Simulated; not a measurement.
# Neighbours in SbAs, shell by shell

SbAs (space group Pm3̄m, No. 221), with a = 3.505 Å. Cell and atoms were relaxed with LDA.

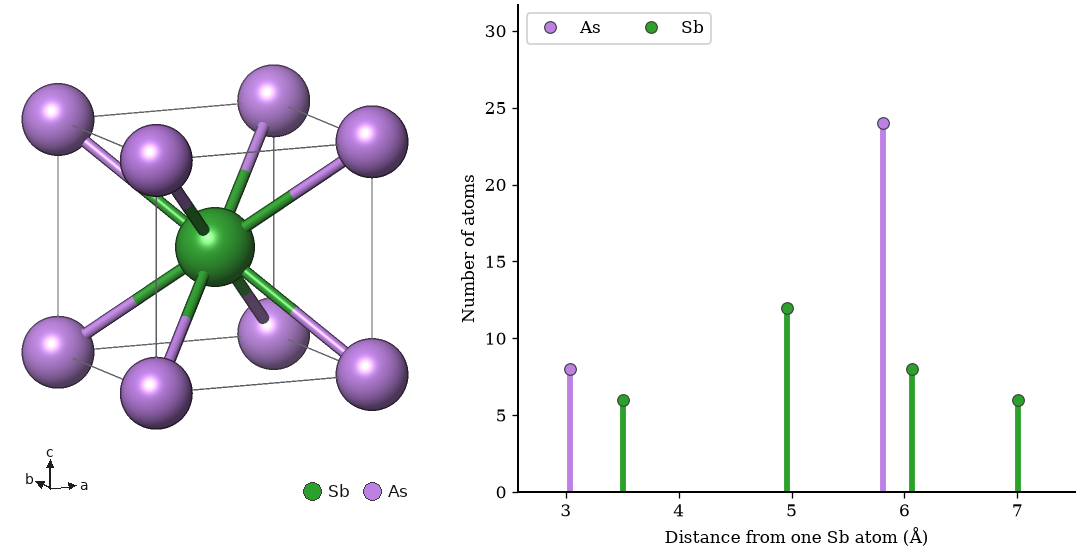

Counting outward from one Sb, the atoms come in shells: 8 As at 3.04 Å, 6 Sb at 3.50 Å, 12 Sb at 4.96 Å and 24 As at 5.81 Å. A pair distribution function has its peaks at these distances, each broadened by the atoms' motion. The nearest other Sb atoms lie 3.50 Å away, 1.15 times as far as the first shell.

```
distance (Å)  element  atoms
       3.035       As      8
       3.505       Sb      6
       4.956       Sb     12
       5.812       As     24
       6.070       Sb      8
       7.009       Sb      6
```

This arrangement was built for the calculation; it isn't taken from a measured crystal.

Measured cost: 9.7 s on 2 threads of Arm Neoverse V1, shared host (cell relaxation, LDA, SbAs, 2 atoms, k-mesh 12×12×12, cutoff 420 eV).
